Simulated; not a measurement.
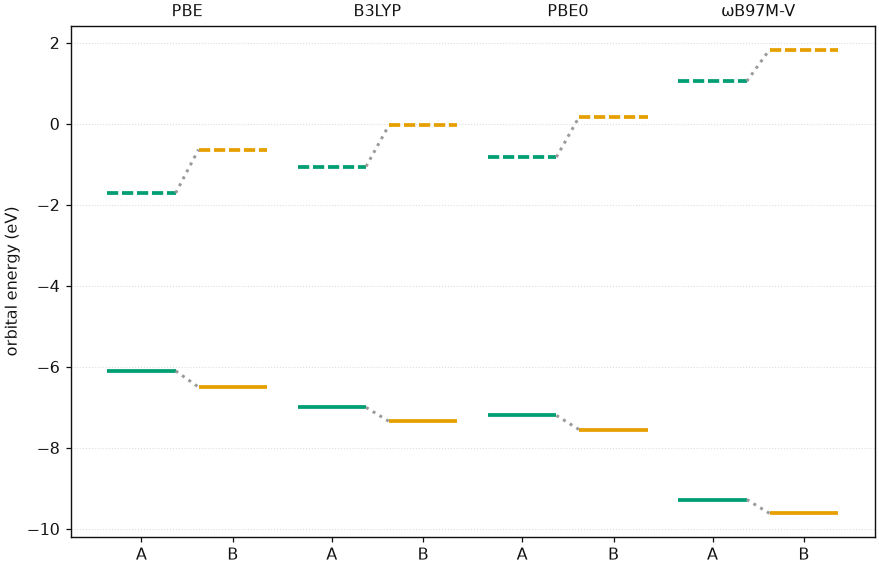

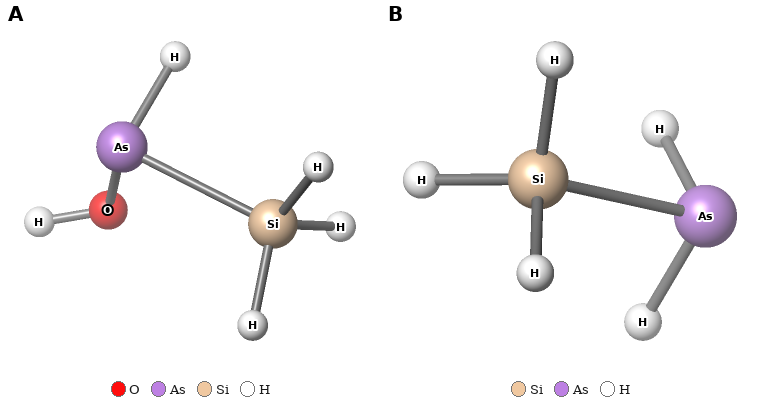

One change: A, SiAsH₅O (SMILES O[AsH][SiH3]), becomes B, SiAsH₅ (SMILES [SiH3][AsH2]). OH on As is replaced by H. HOMO (solid) and LUMO (dashed) computed in def2-TZVPP at PBE0-D4/def2-TZVP geometries, both minima by their frequencies, gas phase. Empty levels above zero depend strongly on the basis.

**What does the change do to HOMO and LUMO?**

PBE: the HOMO falls by 0.40 eV, the LUMO rises by 1.07 eV, and the separation goes from 4.39 to 5.86 eV. B3LYP: the HOMO falls by 0.34 eV, the LUMO rises by 1.02 eV, and the separation goes from 5.95 to 7.31 eV. PBE0: the HOMO falls by 0.35 eV, the LUMO rises by 1.00 eV, and the separation goes from 6.38 to 7.73 eV. ωB97M-V: the HOMO falls by 0.34 eV, the LUMO rises by 0.78 eV, and the separation goes from 10.33 to 11.45 eV.

**Do the functionals agree on the effect?**

They agree on the direction for both levels; the HOMO shift lies between −0.40 and −0.34 eV and the LUMO shift between 0.78 and 1.07 eV, while the separations themselves differ by up to 5.9 eV between functionals.
